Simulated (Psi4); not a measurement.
**C3H7N (SMILES C1CNC1) at B3LYP/6-31G(d) (spherical functions)**

What is the energy change on altering one bond length of C3H7N at B3LYP/6-31G* (spherical functions)? 

The results are computed with Psi4 1.11.

## Step 1: The molecule

C3H7N: 11 atoms, total charge 0, spin state singlet. As SMILES, `C1CNC1`. The coordinates come from a PBE0-D4/def2-TZVP relaxation.

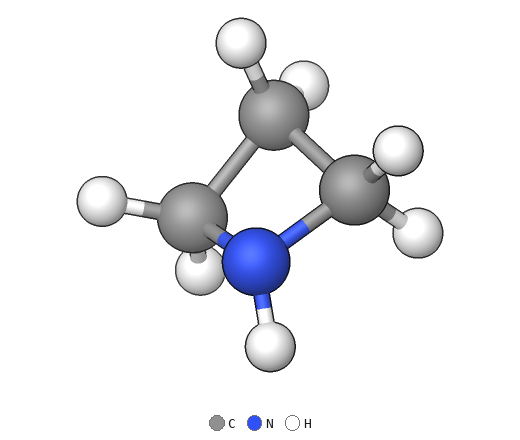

Viewed from a chosen angle; carbon grey, nitrogen blue, hydrogen white.

## Step 2: A single-point energy at B3LYP/6-31G(d) (spherical functions)

job.dat

```
memory 2200 mb

molecule {
  0 1
  C
  C 1 1.536508
  N 2 1.471533 1 88.5859
  C 3 1.471532 2 90.40728 1 19.95255
  H 1 1.090029 2 112.13705 3 93.008
  H 1 1.088879 5 109.6458 2 -132.803
  H 2 1.098777 3 114.06269 4 -93.15591
  H 2 1.093075 7 108.78168 3 129.61239
  H 3 1.011788 4 115.94491 1 -139.29442
  H 4 1.098773 3 114.06285 9 -26.18581
  H 4 1.093082 10 108.78154 3 -129.61212
  symmetry c1
}

set basis 6-31G*
set reference rks
set puream true
set e_convergence 1e-09
set d_convergence 1e-08
set scf_type pk
set dft_radial_points 99
set dft_spherical_points 590

result, w = energy('b3lyp', return_wfn=True)
oeprop(w, 'MULLIKEN_CHARGES', 'WIBERG_LOWDIN_INDICES', 'DIPOLE', title='B3LYP')
```

Launch:

```sh
psi4 -i job.dat -o job.out -n 1
```

job.out (excerpt; [...] marks lines left out):

```text
[...]
  Running in c1 symmetry.
[...]
  Nuclear repulsion =  129.351736202278857
[...]
  Multiplicity = 1
[...]
  Nalpha       = 16
  Nbeta        = 16
[...]
    Number of basis functions: 70
[...]
   @RKS iter   1:  -172.92615271305522   -4.36853e-02   1.08922e-02 ADIIS/DIIS
[...]
   @RKS iter  11:  -173.23420166981714   -6.53699e-13   1.45062e-09 DIIS
[...]
    Orbital Energies [Eh]
    ---------------------
    Doubly Occupied:
       1A    -14.300643     2A    -10.194959     3A    -10.194950
       4A    -10.171591     5A     -0.923821     6A     -0.713454
       7A     -0.666767     8A     -0.553461     9A     -0.512095
      10A     -0.476511    11A     -0.397521    12A     -0.380910
      13A     -0.361232    14A     -0.329642    15A     -0.315762
      16A     -0.217168
[...]
  @RKS Final Energy:  -173.23420166981714
   => Energetics <=
    Nuclear Repulsion Energy =            129.3517362022788575
    One-Electron Energy =                -488.7032408095369078
    Two-Electron Energy =                 207.0530975596632288
    DFT Exchange-Correlation Energy =     -20.9357946222223283
    Empirical Dispersion Energy =           0.0000000000000000
    VV10 Nonlocal Energy =                  0.0000000000000000
    Total Energy =                       -173.2342016698171392
[...]
 Multipole Moments:
 ------------------------------------------------------------------------------------
     Multipole            Electronic (a.u.)      Nuclear  (a.u.)        Total (a.u.)
 ------------------------------------------------------------------------------------
 L = 1.  Multiply by 2.5417464519 to convert [e a0] to [Debye]
 Dipole X            :         -0.4560466            0.9097120            0.4536654
 Dipole Y            :         -0.9144553            1.1030900            0.1886347
 Dipole Z            :          0.7712172           -0.8030813           -0.0318640
 Magnitude           :                                                    0.4923522
[...]
  Mulliken Charges: (a.u.)
   Center  Symbol    Alpha    Beta     Spin     Total
       1     C     3.15135  3.15135  0.00000 -0.30270
       2     C     3.06054  3.06054  0.00000 -0.12107
       3     N     3.77182  3.77182  0.00000 -0.54363
       4     C     3.06054  3.06054  0.00000 -0.12107
       5     H     0.42384  0.42384  0.00000  0.15233
       6     H     0.43034  0.43034  0.00000  0.13933
       7     H     0.44161  0.44161  0.00000  0.11678
       8     H     0.43140  0.43140  0.00000  0.13720
       9     H     0.35557  0.35557  0.00000  0.28887
      10     H     0.44161  0.44161  0.00000  0.11678
      11     H     0.43140  0.43140  0.00000  0.13720
[...]
```

It took 19 s on 1 thread of AMD EPYC 7R43 (Zen 3), shared host; peak memory 1.4 GiB.

## Step 3: The distorted shape: energy and gradient at B3LYP/6-31G(d) (spherical functions)

c3h7n.xyz

```xyz
11
C3H7N
C     -0.575906     0.582836    -0.531708
C     -0.474836    -0.222704     0.772802
N      0.767404    -0.824144     0.262392
C      0.922034     0.282366    -0.695278
H     -1.181146     0.074636    -1.282428
H     -0.879536     1.626176    -0.461658
H     -0.330756     0.432576     1.642952
H     -1.391130    -1.043390     1.031510
H      1.514744    -0.934784     0.935412
H      1.543454     1.110236    -0.326808
H      1.280594    -0.013554    -1.684568
```

calc.py

```python
import psi4

psi4.set_memory('2200 MB')
psi4.set_num_threads(1)
psi4.core.set_output_file('c3h7n.out', False)

with open('c3h7n.xyz') as f:
    atoms = ''.join(f.readlines()[2:])
molecule = psi4.geometry('0 1\n' + atoms + 'symmetry c1\nno_reorient\nno_com')

psi4.set_options({
    'basis': '6-31G*',
    'puream': True,
    'e_convergence': 1e-09,
    'd_convergence': 1e-08,
    'scf_type': 'pk',
    'dft_radial_points': 99,
    'dft_spherical_points': 590,
})

e_tot, wfn = psi4.gradient('B3LYP', return_wfn=True)
psi4.oeprop(wfn, 'LOWDIN_CHARGES', 'QUADRUPOLE', 'MULLIKEN_CHARGES', title='B3LYP')
print('gradient / Eh bohr^-1')
print(e_tot.np.round(6))
print(f'energy = {wfn.energy():.10f} Eh')
```

Launch:

```sh
python calc.py
```

c3h7n.out (excerpt; [...] marks lines left out):

```text
[...]
  Running in c1 symmetry.
[...]
  Nuclear repulsion =  128.694824966498686
[...]
  Multiplicity = 1
[...]
  Nalpha       = 16
  Nbeta        = 16
[...]
    Number of basis functions: 70
[...]
   @RKS iter   1:  -172.91088633684143   -8.32400e-02   1.09465e-02 DIIS/ADIIS
[...]
   @RKS iter  12:  -173.22304457672988   -9.94760e-13   1.14437e-09 DIIS
[...]
    Orbital Energies [Eh]
    ---------------------
    Doubly Occupied:
       1A    -14.304226     2A    -10.211238     3A    -10.197406
       4A    -10.173820     5A     -0.926174     6A     -0.715402
       7A     -0.661201     8A     -0.551215     9A     -0.513485
      10A     -0.467731    11A     -0.398884    12A     -0.377328
      13A     -0.361380    14A     -0.331602    15A     -0.312029
      16A     -0.218719
[...]
  @RKS Final Energy:  -173.22304457672988
   => Energetics <=
    Nuclear Repulsion Energy =            128.6948249664986861
    One-Electron Energy =                -487.3742496148900045
    Two-Electron Energy =                 206.3492056839111797
    DFT Exchange-Correlation Energy =     -20.8928256122497373
    Empirical Dispersion Energy =           0.0000000000000000
    VV10 Nonlocal Energy =                  0.0000000000000000
    Total Energy =                       -173.2230445767298761
[...]
  -Total Gradient:
     Atom            X                  Y                   Z
    ------   -----------------  -----------------  -----------------
       1        0.006052350505    -0.001349637655     0.003073571335
       2        0.042642511036     0.040488236052    -0.013960825306
       3        0.002398912569     0.006360557212    -0.000200325931
       4       -0.004062611049    -0.002346870372     0.002525291314
       5        0.001256865301     0.000270329184     0.001684094234
       6        0.001037945526    -0.002377577906    -0.000370794127
       7        0.002865686448     0.001519003298    -0.002770573255
       8       -0.045883361299    -0.042148866362     0.011449079440
       9       -0.003539000893     0.001016259592    -0.003777600550
      10       -0.001595263186    -0.001990464113     0.000067668428
      11       -0.001172169806     0.000560479974     0.002281558402
[...]
```

On the terminal:

```text
gradient / Eh bohr^-1
[[ 6.0520e-03 -1.3500e-03  3.0740e-03]
 [ 4.2643e-02  4.0488e-02 -1.3961e-02]
 [ 2.3990e-03  6.3610e-03 -2.0000e-04]
 [-4.0630e-03 -2.3470e-03  2.5250e-03]
 [ 1.2570e-03  2.7000e-04  1.6840e-03]
 [ 1.0380e-03 -2.3780e-03 -3.7100e-04]
 [ 2.8660e-03  1.5190e-03 -2.7710e-03]
 [-4.5883e-02 -4.2149e-02  1.1449e-02]
 [-3.5390e-03  1.0160e-03 -3.7780e-03]
 [-1.5950e-03 -1.9900e-03  6.8000e-05]
 [-1.1720e-03  5.6000e-04  2.2820e-03]]
energy = -173.2230445767 Eh
```

It took 26 s on 1 thread of AMD EPYC 7R43 (Zen 3), shared host; peak memory 1.4 GiB.

## Step 4: What came out

At B3LYP/6-31G* (spherical functions):

| quantity | value |
| --- | --- |
| first shape: total energy | -173.23420 Eh |
| first shape: dipole moment | 1.25 D |
| first shape: HOMO energy | -5.91 eV |
| first shape: LUMO energy | 2.33 eV |
| first shape: HOMO–LUMO gap | 8.24 eV |
| distorted shape: total energy | -173.22304 Eh |
| distorted shape: dipole moment | 1.36 D |
| distorted shape: HOMO energy | -5.95 eV |
| distorted shape: LUMO energy | 2.27 eV |
| distorted shape: HOMO–LUMO gap | 8.22 eV |
| distorted shape: largest force on an atom | 3.257 eV/Å |
| energy change with the C2–H8 bond stretched from 1.093 to 1.257 Å | 0.304 eV |

In words: With the C2–H8 bond stretched from 1.093 to 1.257 Å the energy rises by 0.30 eV (29.3 kJ/mol). The first shape isn't relaxed at this level, so the change isn't measured from a minimum. With no_com the log's rotational constants are taken about the origin, not the centre of mass, so they aren't the molecule's. Mulliken charges (distorted shape) run from -0.53 on N3 to +0.29 on H9; they depend strongly on the basis.
